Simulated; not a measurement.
# ZnCd2Te3: single-point calculation

The run: single-point calculation of ZnCd2Te3 (6 atoms in the cell). Method and program: DFT PBE, scalar-relativistic, plane waves, PAW, no spin polarisation.

The structure was made by a generator, so it may or may not be a known phase. Figures and captions count atoms from 1; the log counts them from 0 in places.

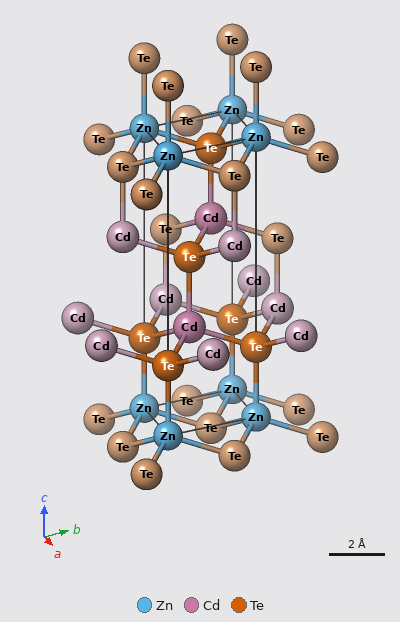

**Figure 1.** The structure as given in the input (ball-and-stick view of the cell of the calculation, seen slightly off an axis; neighbours outside the cell are drawn fainter). An atom can appear more than once, as a periodic image.

Input
```yaml
crystal:
  lattice:
    - [4.28034644, 0.0, 0.0]
    - [-2.14017322, 3.70688876, 0.0]
    - [0.0, 0.0, 10.48466471]
  atoms:
    - { symbol: Zn, position: [0.0, 0.0, 0.0] }
    - { symbol: Cd, position: [0.33333333, 0.66666667, 0.66666667] }
    - { symbol: Cd, position: [0.66666667, 0.33333333, 0.33333333] }
    - { symbol: Te, position: [0.33333333, 0.66666667, 0.91666667] }
    - { symbol: Te, position: [0.66666667, 0.33333333, 0.58333333] }
    - { symbol: Te, position: [0.0, 0.0, 0.25] }
basis:
  ecutwfc: 420
kpoints:
  mp_grid: { grid: [6, 6, 2] }
hamiltonian:
  xc: pbe
scf:
  occupations: { method: gaussian, width: 0.1 }
  lower_state_search: "off"
output:
  forces: true
  stress: true
  eigenvalues: true
```

Hardware: 1 thread of Intel Xeon @ 2.50GHz (Skylake/Cascade Lake), 189 GiB of memory available, shared host.

Run as:
```bash
dft run input.yaml --threads 1 --pin off --max-ram 2560MiB --backend cpu --events-out ev --progress --plain --runs-dir out
```

The program's output
```
Engine: dft, x86_64-unknown-linux-gnu
Pseudopotentials: kind: paw
Pseudopotential: Zn, paw, valence charge 12, recommended cutoff 420 eV (normal), Zn.paw
Pseudopotential: Cd, paw, valence charge 20, recommended cutoff 420 eV (normal), Cd.paw
Pseudopotential: Te, paw, valence charge 16, recommended cutoff 420 eV (normal), Te.paw
Functional definition: PBE
  parameter kappa = 0.804
  parameter beta = 0.06672455060314922
  exchange = pbe_x(kappa = kappa, mu = beta*pi^2/3)
  correlation = pbe_c(beta = beta)
Crystal: 6 atoms, lattice volume = 166.358 Å³
Basis set: ecut = 420 eV, 3245 PW (Γ), exchange–correlation on 60×60×144 points (8 copies of the dense FFT grid, shifted against one another)
Bands: 60, of which v1, the nominal top of the filled ones, is band 50 counted from 1 (49 counted from 0)
Symmetry: 6 space group operations
Space group: P3m1 (ITA 156), of the structure as read, at distance tolerance 5.5e-5 Å
k-points: 14 of 72 (time reversal used)
Non-local potential: Zn, projectors of the file, l = 0: 2, l = 1: 2, l = 2: 3, l = 3: 1
Non-local potential: Cd, projectors of the file, l = 0: 3, l = 1: 2, l = 2: 2, l = 3: 1
Non-local potential: Te, projectors of the file, l = 0: 2, l = 1: 2, l = 2: 2, l = 3: 2
PAW form: soft (Blöchl's): semilocal exchange-correlation on the pseudo side does not see the compensation charge
PAW one-centre angular grid: Zn, 590 points (default); XC on 64 Gauss nodes
PAW one-centre angular grid: Cd, 590 points (default); XC on 64 Gauss nodes
PAW one-centre angular grid: Te, 590 points (default); XC on 64 Gauss nodes
Initial density: superposition of atomic densities (neutral atoms: chi_scale 0, normalization atom), corrected by the library's trained network
Initial wavefunctions: pseudopotential atomic-orbital guess
Functional: x = pbe(κ = 0.804, μ = 0.2195149727645171), c = pbe(β = 0.06672455060314922)
SCF iter   1: F=—  HF=-40769.098995 eV  |F-HF|=—  |Δ(HF+E_count)|=         —  Δρ=1.06e-3  dr2=2.51e-3  ethr=1.77e-3  ⟨swp⟩=8.4  Hψ=3372  notcnv=0  defer=1
preconditioner: auto → Resta (q_TF=auto, 2.506 Å⁻¹)  ε∞=4.4  [insulator: Δε(μ)=1.286 eV  Ē_g=11.452 eV  σ=0.100 eV  W_gap=1.00  n_scr=50 (ndim 8)  ℏωp=21.2 eV  f_vac=0.121  D(μ)=0.00/eV (n_scr^D=0)  ε∞_Penn≈4.4]
SCF iter   2: F=—  HF=-40769.099785 eV  |F-HF|=—  |Δ(HF+E_count)|=   7.89e-4  Δρ=6.40e-4  dr2=1.12e-3  ethr=2.51e-6  ⟨swp⟩=3.2  Hψ=1733  notcnv=0  defer=2
SCF iter   3: F=—  HF=-40769.099580 eV  |F-HF|=—  |Δ(HF+E_count)|=   2.05e-4  Δρ=2.73e-4  dr2=2.54e-4  ethr=1.12e-6  ⟨swp⟩=2.0  Hψ=987  notcnv=0
automatic band count: iteration 3 solves 58 bands in place of 60: the levels show a gap, and the empty bands left out lie too high to hold charge; the band table lists the bands solved (type scf.n_extra_bands for more)
SCF iter   4: F=—  HF=-40769.099614 eV  |F-HF|=—  |Δ(HF+E_count)|=   3.41e-5  Δρ=2.11e-4  dr2=5.98e-5  ethr=2.54e-7  ⟨swp⟩=2.0  Hψ=1156  notcnv=0
SCF iter   5: F=—  HF=-40769.099571 eV  |F-HF|=—  |Δ(HF+E_count)|=   4.32e-5  Δρ=8.06e-5  dr2=1.02e-5  ethr=5.98e-8  ⟨swp⟩=2.0  Hψ=990  notcnv=0
SCF iter   6: F=—  HF=-40769.099577 eV  |F-HF|=—  |Δ(HF+E_count)|=   6.76e-6  Δρ=3.33e-5  dr2=2.09e-6  ethr=1.02e-8  ⟨swp⟩=2.0  Hψ=1085  notcnv=0
SCF iter   7: F=—  HF=-40769.099580 eV  |F-HF|=—  |Δ(HF+E_count)|=   2.34e-6  Δρ=7.47e-6  dr2=1.21e-7  ethr=2.09e-9  ⟨swp⟩=2.0  Hψ=1156  notcnv=0
SCF iter   8: F=-40769.099580 eV  HF=-40769.099580 eV  |F-HF|=1.49e-8  |Δ(HF+E_count)|=   1.09e-7  Δρ=2.27e-6  dr2=6.96e-9  ethr=1.00e-10  ⟨swp⟩=10.1  Hψ=3177  notcnv=0
SCF 1 converged in 8 iterations: F = -40769.099580 eV  dr2 = 6.96e-9
  greatest PAW one-centre occupation: 1.000 electrons in one spin orbital (limit 2), on the Cd atom at site 2 (counted from 0), in its partial waves of l = 0
SCF converged after 8 iterations
Free energy (F): -40769.099580 eV
Harris-Foulkes:  -40769.099580 eV  (|F-HF|=1.49e-8)
Internal energy: -40769.099580 eV  (E = F + TS)
E sigma→0 (E₀):  -40769.099580 eV
Fermi energy:    10.278616 eV
--- Per-component energies (eV) ---
  E_band       = -1675.592000
  E_kinetic    = 1694.282653
  E_local      = -13619.357369  (includes V_loc(G=0)·N_el)
  E_nonlocal   = -250.464176
  E_hartree    = 6965.298031
  E_xc         = -869.682586
  E_vxc        = -816.116283  (∫ρ·V_xc dr)
  E_paw        = -23980.357527  (= ΣΔE_a)
  E_vpaw       = -2614.528623  (= ΣTr[D̂ρ^β])
  E_aug_tail   = -0.000943  (compensation charges beyond the density's cutoff)
  E_ewald      = -10708.817664
  E_smearing   = -0.000000  (= −TS)
  E_closure    = 0.000000  (closes the sum)
  Σ components = -40769.099580   (vs F -40769.099580, Δ=0.00e0)
--- Forces (eV/Å), atoms counted from 1 ---
  atom   1  Zn     0.00000000     0.00000000     0.06509162
  atom   2  Cd     0.00000000     0.00000000     0.02230910
  atom   3  Cd     0.00000000     0.00000000    -0.06866721
  atom   4  Te     0.00000000    -0.00000000     1.35691795
  atom   5  Te    -0.00000000    -0.00000000    -0.01303884
  atom   6  Te    -0.00000000    -0.00000000    -1.36261468
  max |Σ_I F_I| component: 2.08e-6 eV/Å
--- Stress (GPa, compression-positive) ---
       12.939312      -0.000000       0.000000
       -0.000000      12.939312      -0.000000
        0.000000      -0.000000      12.782987
  P = ⅓ Tr σ = 12.8872 GPa (128.872 kbar)
--- Band table (eV; the first three rows and the last of 14) ---
  k-point 0: bands = ["-93.1344", "-93.0931", "-54.2026", "-54.2011", "-54.2011", "-54.1616", "-54.1597", "-54.1597", "-26.9241", "-26.9227", "-26.9227", "-26.9046", "-26.9046", "-26.8958", "-26.8829", "-26.8829", "-26.8731", "-26.8731", "-26.8571", "-26.8571", "-26.8454", "-26.8360", "-26.8360", "-2.7892", "-2.3532", "-2.1285", "0.5024", "0.5024", "0.5768", "0.5768", "0.6497", "0.8920", "0.8920", "0.9430", "0.9430", "1.0063", "2.4644", "2.4644", "2.5234", "2.6707", "2.6707", "5.1612", "5.2586", "8.6686", "8.6686", "8.8368", "8.8368", "9.6100", "9.6297", "9.6297", "10.9220", "11.6150", "11.8726", "13.9650", "13.9650", "13.9886", "14.6558", "14.6558"]
  k-point 1: bands = ["-93.1344", "-93.0931", "-54.2026", "-54.2011", "-54.2011", "-54.1616", "-54.1596", "-54.1596", "-26.9241", "-26.9227", "-26.9227", "-26.9046", "-26.9046", "-26.8958", "-26.8829", "-26.8829", "-26.8731", "-26.8731", "-26.8571", "-26.8571", "-26.8454", "-26.8360", "-26.8360", "-2.6906", "-2.5443", "-2.0408", "0.5026", "0.5026", "0.5766", "0.5766", "0.5838", "0.8920", "0.8920", "0.9428", "0.9428", "1.1482", "2.4646", "2.4646", "2.6173", "2.6707", "2.6707", "3.9947", "7.5399", "7.6189", "8.5238", "8.5238", "9.1966", "9.1966", "9.3874", "9.3874", "11.3951", "11.8836", "12.0883", "14.2505", "14.2505", "14.3202", "14.5711", "14.5711"]
  k-point 2: bands = ["-93.1344", "-93.0931", "-54.2026", "-54.2012", "-54.2011", "-54.1616", "-54.1597", "-54.1597", "-26.9239", "-26.9229", "-26.9225", "-26.9046", "-26.9044", "-26.8956", "-26.8830", "-26.8828", "-26.8731", "-26.8728", "-26.8573", "-26.8569", "-26.8452", "-26.8361", "-26.8359", "-2.6484", "-2.2649", "-2.0212", "0.5384", "0.5596", "0.5994", "0.6190", "0.7167", "0.8687", "0.8910", "0.9081", "0.9457", "1.1311", "2.4784", "2.4855", "2.5493", "2.6673", "2.6709", "5.2267", "5.2820", "7.2832", "7.7536", "7.9076", "8.0922", "8.7089", "9.1673", "9.2873", "11.9856", "12.5899", "12.8965", "13.8052", "14.1036", "14.5789", "14.5813", "14.6758"]
  k-point 13: bands = ["-93.1344", "-93.0931", "-54.2026", "-54.2013", "-54.2013", "-54.1616", "-54.1598", "-54.1598", "-26.9233", "-26.9229", "-26.9227", "-26.9043", "-26.9043", "-26.8948", "-26.8831", "-26.8828", "-26.8725", "-26.8725", "-26.8571", "-26.8571", "-26.8446", "-26.8359", "-26.8358", "-2.1425", "-1.9539", "-1.6041", "0.6295", "0.6846", "0.6903", "0.8520", "0.8628", "0.8794", "0.9059", "0.9219", "1.5591", "1.7047", "2.5328", "2.6283", "2.6575", "2.6592", "2.8651", "4.3859", "4.3939", "4.4519", "6.3364", "6.4122", "6.4328", "7.3843", "7.3972", "7.4110", "13.2896", "13.7579", "13.8417", "14.0889", "14.1583", "14.1610", "15.5658", "15.7851"]
```

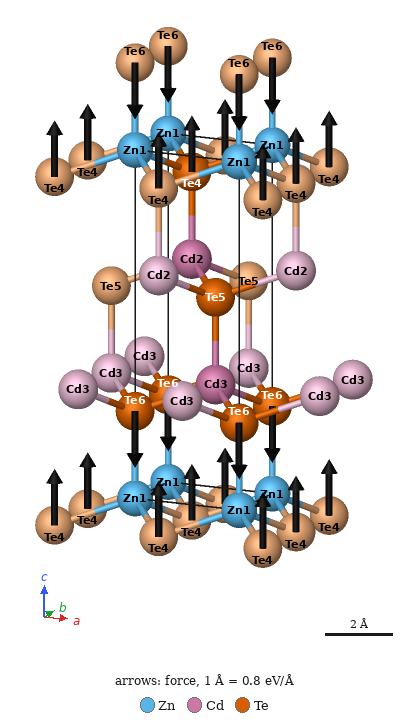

**Figure 2.** Forces on the atoms as black arrows (ball-and-stick view of the cell of the calculation, seen slightly off an axis; neighbours outside the cell are drawn fainter; atoms are numbered from 1 in the order of the input); the smallest are left out. The largest act on Te4, Te6 (1.36 eV/Å). The geometry is not a stationary point of this energy.

Summary

| quantity | value |
| --- | --- |
| outcome | converged |
| space group (tolerance 0.01 Å) | P3m1 (156) |
| electrons treated | 100 |
| free energy | −40769.0996 eV |
| Fermi energy | 10.279 eV |
| gap on the k-point mesh | 1.29 eV |
| pressure | 12.89 GPa |
| largest force (length of the vector) | 1.363 eV/Å |
| wall time | 25 s |
| peak memory | 0.46 GiB |

The cell is under a pressure of 12.9 GPa at this level, so it is not at its equilibrium volume.
